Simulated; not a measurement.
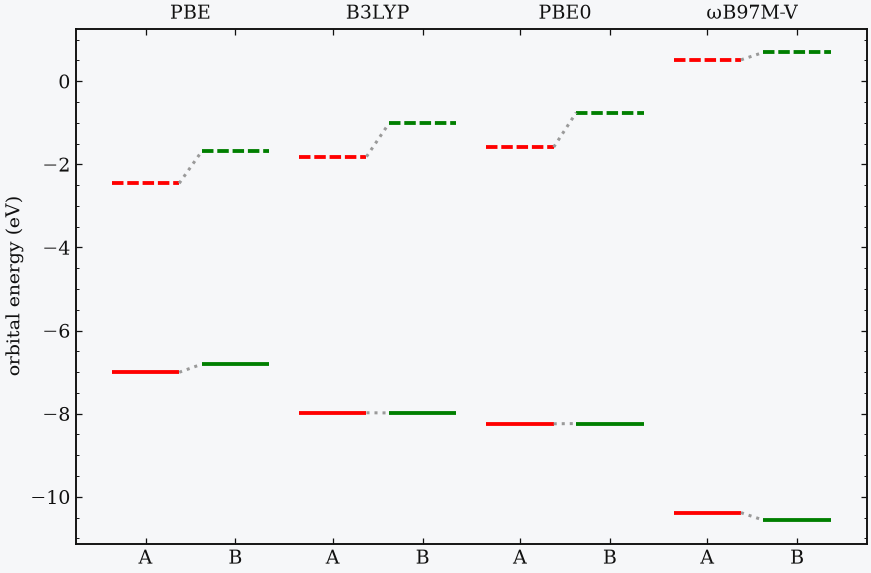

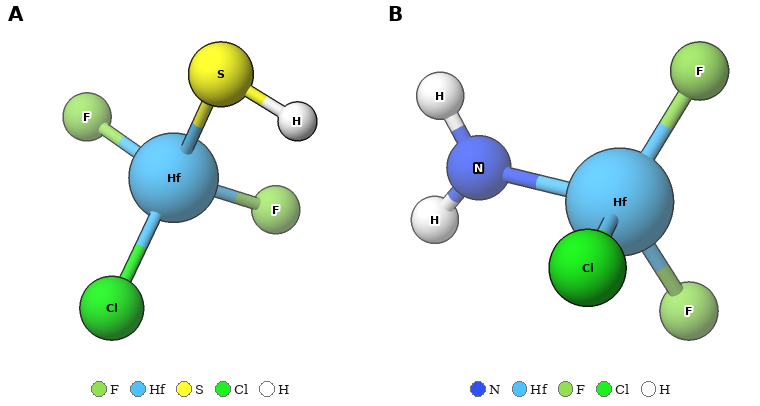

One change: A, HfHSClF₂ (SMILES [F][Hf]([F])([SH])[Cl]), becomes B, HfNH₂ClF₂ (SMILES [NH2][Hf]([F])([F])[Cl]). SH on Hf is replaced by NH₂. HOMO (solid) and LUMO (dashed) computed in def2-TZVPP at PBE0-D4/def2-TZVP geometries, both minima by their frequencies, gas phase. Empty levels above zero depend strongly on the basis.

What does the change do to HOMO and LUMO?

Answer. PBE: the HOMO rises by 0.19 eV, the LUMO rises by 0.77 eV, and the separation goes from 4.55 to 5.12 eV. B3LYP: the HOMO hardly moves, the LUMO rises by 0.80 eV, and the separation goes from 6.16 to 6.97 eV. PBE0: the HOMO hardly moves, the LUMO rises by 0.83 eV, and the separation goes from 6.66 to 7.48 eV. ωB97M-V: the HOMO falls by 0.18 eV, the LUMO rises by 0.18 eV, and the separation goes from 10.90 to 11.26 eV.

Do the functionals agree on the effect?

Answer. Not on every direction; the HOMO shift lies between −0.18 and 0.19 eV and the LUMO shift between 0.18 and 0.83 eV, while the separations themselves differ by up to 6.3 eV between functionals.

Note: core potentials past krypton; spin-orbit coupling is left out, and with Hf it can shift these values.
